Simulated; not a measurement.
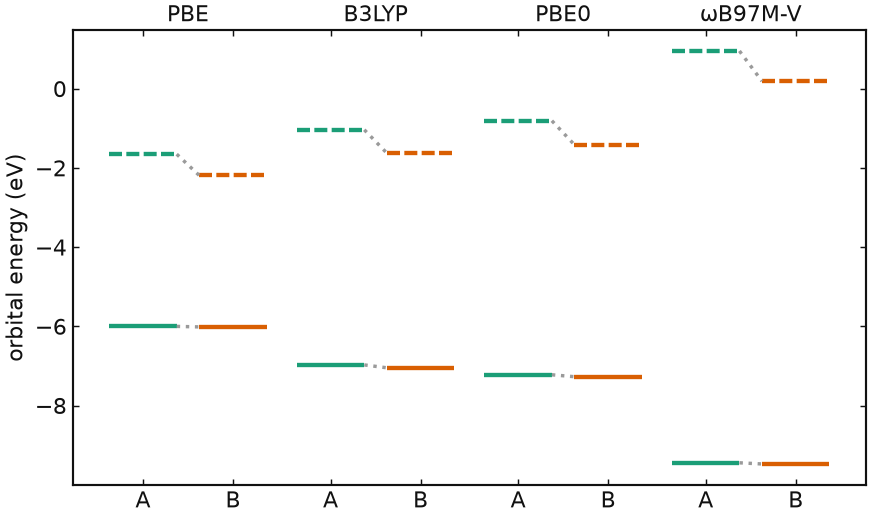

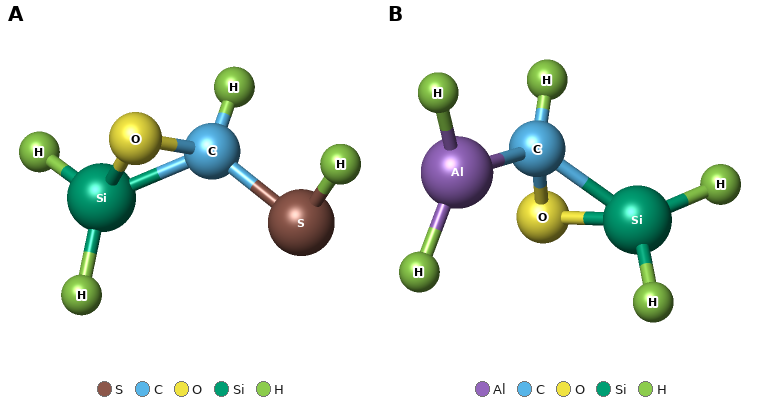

One change: A, CH₄OSSi (SMILES S[C@@H]1O[SiH2]1), becomes B, CH₅AlOSi (SMILES [AlH2][C@@H]1O[SiH2]1). SH on C is replaced by AlH₂. HOMO (solid) and LUMO (dashed) computed in def2-TZVPP at PBE0-D4/def2-TZVP geometries, both minima by their frequencies, gas phase. Empty levels above zero depend strongly on the basis.

What does the change do to HOMO and LUMO?

PBE: the HOMO hardly moves, the LUMO falls by 0.54 eV, and the separation goes from 4.35 to 3.83 eV. B3LYP: the HOMO falls by 0.07 eV, the LUMO falls by 0.59 eV, and the separation goes from 5.94 to 5.42 eV. PBE0: the HOMO falls by 0.05 eV, the LUMO falls by 0.60 eV, and the separation goes from 6.41 to 5.86 eV. ωB97M-V: the HOMO falls by 0.03 eV, the LUMO falls by 0.76 eV, and the separation goes from 10.40 to 9.66 eV.

Do the functionals agree on the effect?

They agree on the direction for both levels; the HOMO shift lies between −0.07 and −0.01 eV and the LUMO shift between −0.76 and −0.54 eV, while the separations themselves differ by up to 6.1 eV between functionals.
